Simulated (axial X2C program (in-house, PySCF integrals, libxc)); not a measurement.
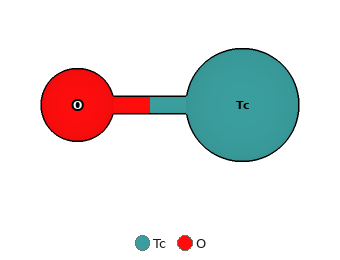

Fig. 1: The molecule at the reference distance of 1.736 Å.

**TcO⁻: relativistic diatomic calculation**

TcO⁻, single determinant with M_S = 2 and |Λ| = 0. Computed at this level: LDA, spin-free X2C-1e, Tc dyall-acv3z, O dyall-av3z (cores contracted) (axial X2C program (in-house, PySCF integrals, libxc)).

### Input file
```
{"zs": [43, 8], "q": -1, "bas": ["dyall-acv3z", "dyall-av3z"], "levels": ["PBE0", "HF", "LDA"], "cc": true, "r0": 1.77, "thr": -2.0, "nmax": 90, "npts": 10, "nst": 2, "ntry": 6}
```

The line is the task of a batch: nuclear charges, charge, bases, the levels to run, a first guess of the distance and further settings. This report covers LDA without spin-orbit coupling. The log is that of the reference distance 1.736 Å.

Hardware: 1 thread of Arm Neoverse V1, 24 GiB of memory available, shared host.

The run was one of a batch that the task file lists, launched with:
```bash
python <driver script> task.json out
```

### Log
```
spin-free X2C-1e  LDA
basis functions 213  fitting functions 1007  grid points 5078
iter        total energy     max residual
   1      -4355.348592573     1.06e+00
   2      -4355.358363519     6.85e-01
   3      -4355.366089075     6.75e-02
   4      -4355.366555164     4.63e-02
   5      -4355.366742008     3.94e-02
   6      -4355.367058819     4.86e-03
   7      -4355.367090484     2.10e-03
   8      -4355.367101454     3.18e-03
   9      -4355.367104322     1.80e-04
  10      -4355.367105130     6.34e-04
  11      -4355.367105323     1.48e-04
  12      -4355.367105397     4.44e-05
  13      -4355.367105399     1.04e-05
converged
one-electron -6230.38103465  Coulomb 1903.09555185  exact exchange 0.00000000  xc functional -132.94162292  nuclear repulsion 104.86000032
```

### The points of the curve

```csv
R (Å),E (hartree),"dipole (D; origin at the first atom, positive when the second is positive)",highest filled (eV),lowest empty (eV)
1.632,−4355.359730,−0.97,0.81,1.00
1.684,−4355.365904,−1.41,0.79,1.04
1.736,−4355.367105,−1.84,0.77,1.07
1.797,−4355.363771,−2.34,0.75,1.08
1.857,−4355.356755,−2.81,0.72,1.08
```

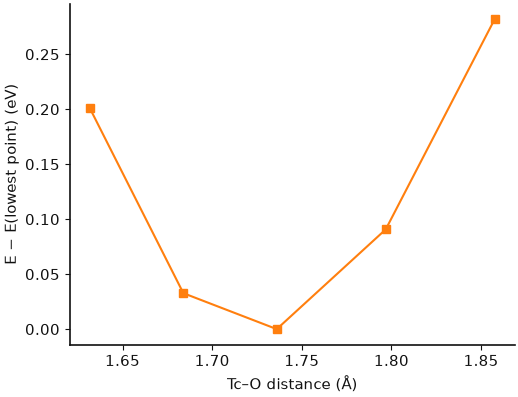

Fig. 2: Energy at 5 bond lengths, for one set of occupations held fixed; the line joins the points. A polynomial of degree 3 through 5 points gives rₑ = 1.724 Å, ωₑ = 891.0 cm⁻¹ and Bₑ = 0.4118 cm⁻¹. The minimum lies 6.79 eV below Tc + O⁻, each computed as one determinant at the same level.

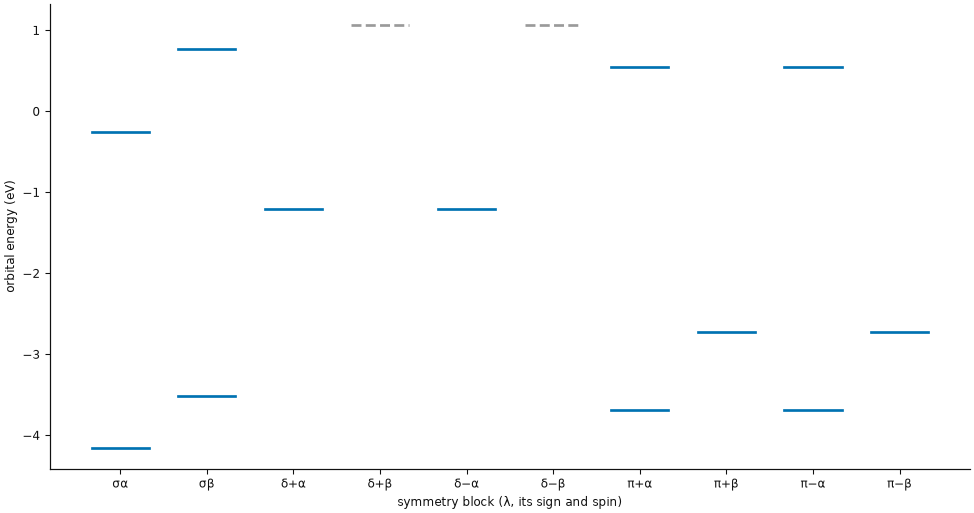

Fig. 3: Orbital energies near the frontier at 1.74 Å, filled (solid) and empty (dashed); a label such as π−α means λ = −1 and α spin. The highest filled orbital (σβ; 66 % Tc s, 13 % Tc d) lies at 0.77 eV, the lowest empty one (δ+β; 98 % Tc d) at 1.07 eV. A filled level above zero is held only by the finite basis .

### Summary

| quantity | value |
| --- | --- |
| outcome | converged; a filled level lies above zero |
| bond length rₑ | 1.724 Å |
| ωₑ | 891.0 cm⁻¹ |
| energy at the minimum | −4355.36720 hartree |
| depth below the fragments | 6.79 eV |
| largest ⟨S²⟩ along the curve | 6.08 |
| wall time | 4.8 s |
| peak memory | 0.92 GiB |

### Remarks

The highest filled level (LDA, up to 0.81 eV) lies above zero. That is common for anions, where the functional's self-interaction leaves the outer electrons unbound; only the finite basis holds them, so such levels depend on it. Caveats: 5 of the 10 points asked for were kept.
